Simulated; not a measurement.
BH3P2

```yaml
atoms:
  - { symbol: B, position_ang: [-1.1817, 0.2471, -0.9053] }
  - { symbol: P, position_ang: [0.2708, -0.5541, 0.0208] }
  - { symbol: P, position_ang: [-0.9600, 1.2682, 0.6814] }
  - { symbol: H, position_ang: [-1.8483, 0.1598, -1.9068] }
  - { symbol: H, position_ang: [1.2232, 0.2685, -0.6901] }
  - { symbol: H, position_ang: [-1.9159, 0.4448, 1.3864] }
```

Geometry: PBE-D3(BJ)/def2-SVP.

These are results of an electronic-structure code, isolated molecule in a Gaussian basis; Kohn-Sham density functional theory, functional PBE0, not measurements.

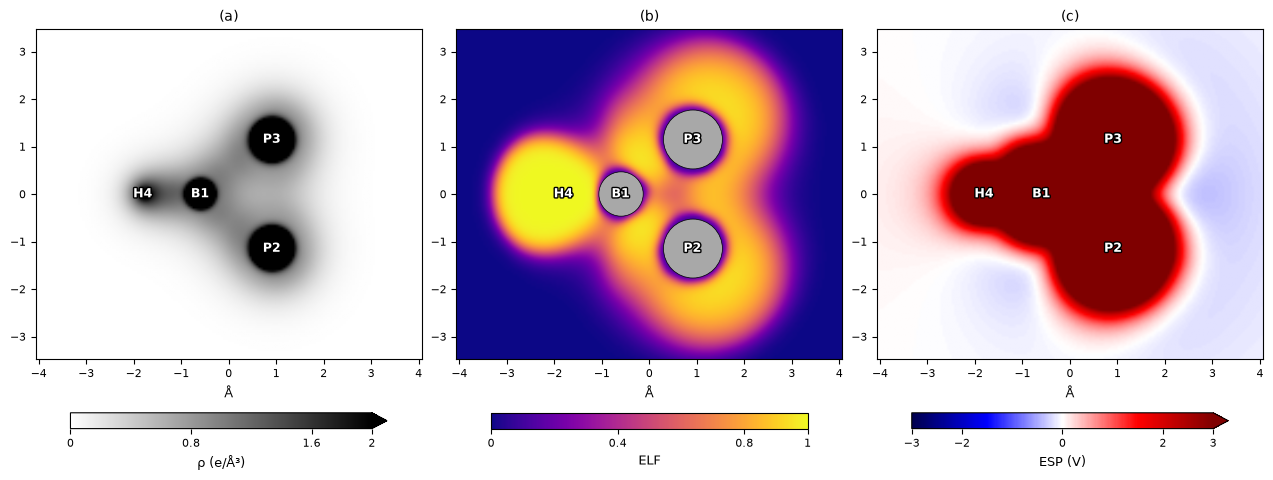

Figure 1. (a) electron density; (b) ELF; (c) electrostatic potential on the plane of atoms B1, P3 and P2. Grey discs cover the atomic cores in the ELF map.

Read the bonding off the picture.

Answer. The plane passes through B, P and H nuclei.
B–P (1.90 Å): the density is about 0.95 e/Å³ at the midpoint; the ELF peaks at about 0.90 between the atoms: a shared electron pair.
P–P (2.30 Å): ρ at the midpoint is about 0.64 e/Å³; the ELF peaks at about 0.75 between the atoms: a shared electron pair.
B–H (1.21 Å): ρ is about 1.3 e/Å³ halfway; the ELF climbs to about 1 towards the hydrogen, as it does in any bond to H (an ordinary covalent bond to hydrogen).
The ELF also peaks beside P2 and P3, away from the bonds: lone-pair regions.
In this plane, outside the dense part of the molecule, the potential is most negative (−0.4 V) near P2 and P3.

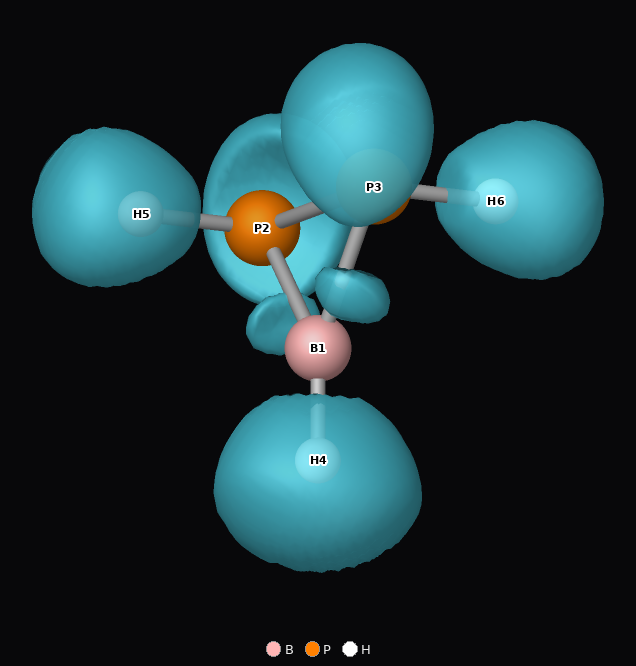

Figure 2. Isosurface of the electron localisation function at 0.9 (cyan), seen at a tilt. Only the valence region is drawn (cores and ρ < 0.01 e/Å³ removed).

What do the ELF domains correspond to?

Answer. The ELF exceeds this value in two regions between bonded B–P atoms (shared pairs), three regions around hydrogen nuclei and two lobes on P, pointing away from the bonds (lone pairs).

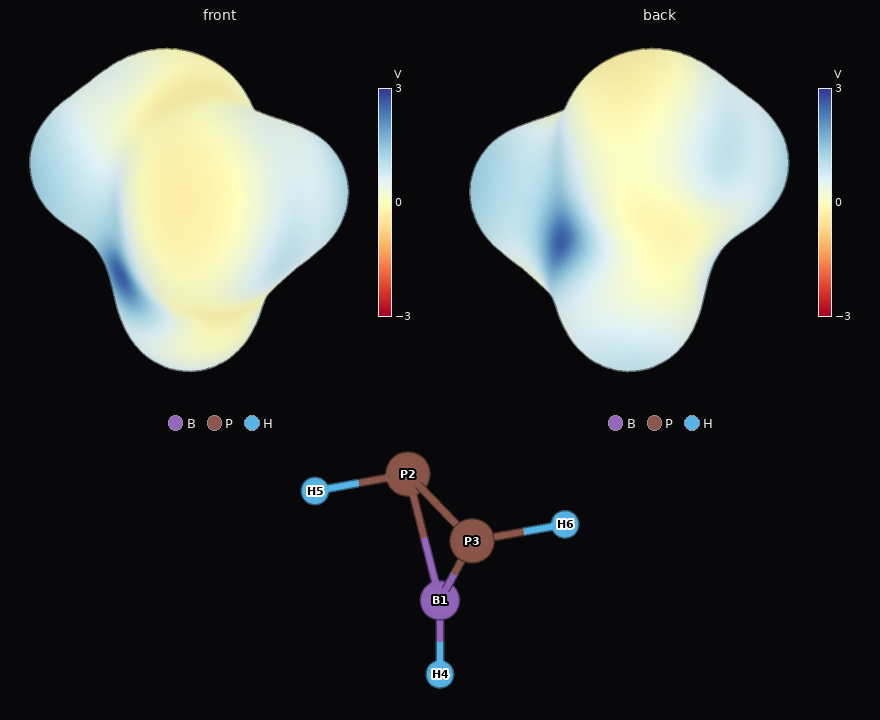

Figure 3. The electrostatic potential painted on the density surface at 0.004 e/bohr³, seen from the front and from behind; red is negative and blue positive. The bare structure is drawn below in the same view.

Describe the electrostatic potential map.

Answer. The most negative region (about −0.3 V) lies over P2 and P3, the most positive (about +2.5 V) over B1.

What dipole moment does the calculation give?

Answer. Its dipole moment is 0.62 D.

The run behind this (6 atoms in its input) took 4.8 s of wall time on one thread of Arm Neoverse V2. Launch command: `dft run input.yaml --threads 1 --pin off --max-ram 2610MiB --events-out events.jsonl --progress --plain --runs-dir runs`. The host was shared with other jobs. The program was a development build.
